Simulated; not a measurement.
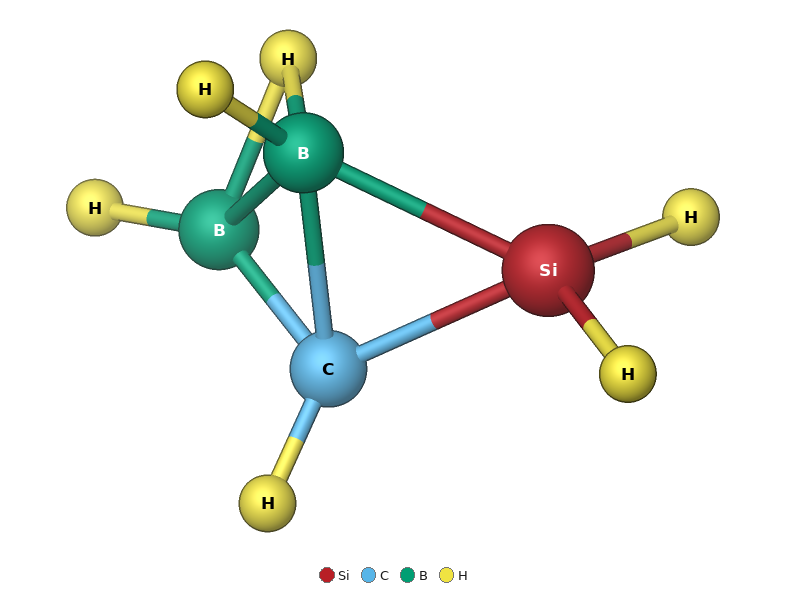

A ball-and-stick model of a molecule. Every bond is drawn as one stick, whatever its order.

Computed geometry: PBE-D4/def2-SVP optimisation. No frequency run is at hand to confirm it as a minimum.

What does the picture show?

The molecule is CH6B2Si. The point group is C1.

Run time: the calculation behind this (10 atoms in its input) took 30 s of wall time on 2 threads of Intel Xeon Platinum 8223CL. The host was shared, so the time is rough. The program was a development build.
